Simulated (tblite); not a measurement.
# C9H8O2S3: frequency calculation

- system: C9H8O2S3
- method: GFN2-xTB harmonic vibrations, gas phase (tblite 0.8.0)

It belongs to a series of runs on one base structure; here: H replaced by 2-thienyl.

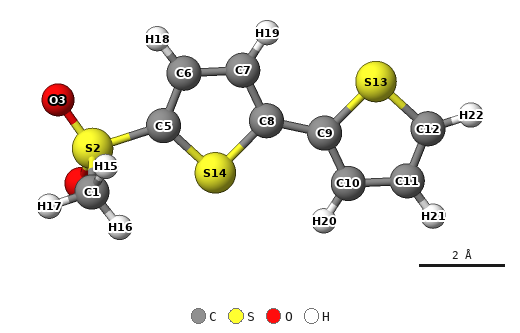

**Figure 1.** The structure (ball-and-stick view, seen at a tilt; atoms are numbered from 1 in the order of the input). Bond lengths as drawn: C–C 1.36 to 1.43 Å, C–H 1.07 to 1.08 Å, C–S 1.72 to 1.81 Å and O–S 1.43 to 1.44 Å.

### Input file
```
{"job": {"kind": "ir", "xc": "GFN2-xTB", "basis": "xTB"}, "charge": 0, "multiplicity": 1}
C     -3.751782     0.853345     0.807908
S     -3.361421    -0.673713    -0.090177
O     -4.143299    -0.718885    -1.292647
O     -3.440602    -1.775886     0.825181
C     -1.666598    -0.441046    -0.555250
C     -1.171547    -0.187305    -1.798173
C      0.224357    -0.032282    -1.800224
C      0.782506    -0.167378    -0.551768
C      2.158380    -0.059557    -0.184516
C      2.715299    -0.197138     1.061467
C      4.109542    -0.014647     1.064970
C      4.605924     0.258932    -0.170958
S      3.379973     0.299977    -1.371851
S     -0.439308    -0.501631     0.647152
H     -3.573340     1.687768     0.142144
H     -3.120727     0.901033     1.686171
H     -4.796066     0.807407     1.090665
H     -1.804069    -0.124392    -2.664217
H      0.808348     0.171371    -2.679791
H      2.131645    -0.423465     1.935897
H      4.718651    -0.083558     1.948032
H      5.623721     0.440437    -0.453610
```

The first line tells a small driver script what to run in tblite; the rest is the geometry in Å.

Hardware: 1 CPU thread, shared host.

Launch command:
```bash
OMP_NUM_THREADS=1 python <driver script> task.json out
```

### Output
```
mode    cm-1     km/mol
  1      21.9      3.01
  2      40.6      3.05
  3      53.6      1.02
  4      65.6      0.78
  5     111.2      4.34
  6     129.0      0.41
  7     136.4      0.49
  8     201.8      0.39
  9     213.5      1.99
 10     272.9      1.30
 11     298.5      5.31
 12     331.5      1.31
 13     348.6      8.49
 14     390.6     34.43
 15     422.1      6.21
 16     455.6     54.17
 17     493.2     45.91
 18     509.8    111.57
 19     532.8      5.66
 20     570.7      0.13
 21     609.5     21.50
 22     682.0     21.82
 23     709.3    165.67
 24     726.8     10.98
 25     732.5     10.77
 26     739.6     17.18
 27     801.7     11.51
 28     814.4      9.53
 29     840.1     28.29
 30     842.8    124.55
 31     851.6      0.29
 32     852.6      3.31
 33     859.0      6.94
 34     867.1      4.33
 35     974.2    135.10
 36    1071.0      4.83
 37    1077.0      1.85
 38    1087.9      9.19
 39    1121.9    471.85
 40    1161.7     16.90
 41    1181.7      0.72
 42    1214.8      4.32
 43    1263.5    408.65
 44    1269.6     37.93
 45    1315.1      5.66
 46    1354.0      3.94
 47    1421.2      9.41
 48    1431.8     12.73
 49    1436.4     18.43
 50    1449.2     68.39
 51    1520.1      4.43
 52    1560.0      3.44
 53    3062.3      2.61
 54    3080.5      1.75
 55    3085.2      4.28
 56    3129.2     13.22
 57    3133.2     12.40
 58    3138.5     13.13
 59    3148.9      1.27
 60    3166.3      2.80
```

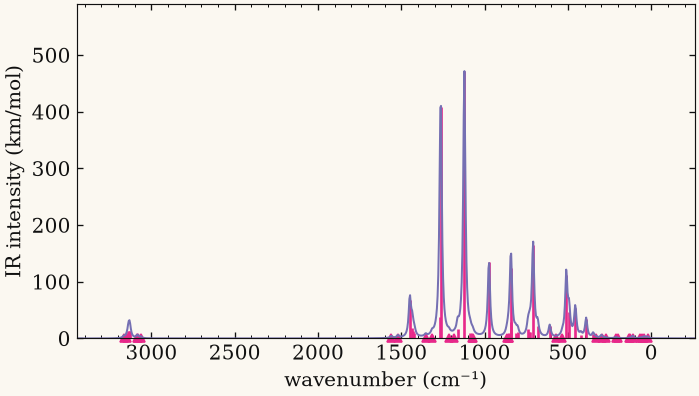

**Figure 2.** Harmonic infrared spectrum, unscaled: sticks (degenerate modes added up, dark ones marked on the axis) with a Lorentzian envelope of 16 cm⁻¹ full width, scaled to the tallest stick. 60 modes from 22 to 3166 cm⁻¹, none imaginary. The strongest line is at 1122 cm⁻¹ (472 km/mol).

### Key numbers

```tsv
quantity	value
outcome	converged
total energy	−1120.2382 eV
zero-point energy	92.0420 kcal/mol
wall time	2.9 s
peak memory	0.18 GiB
```

Hardware: one thread of Arm Neoverse N1. The machine was shared with other jobs.
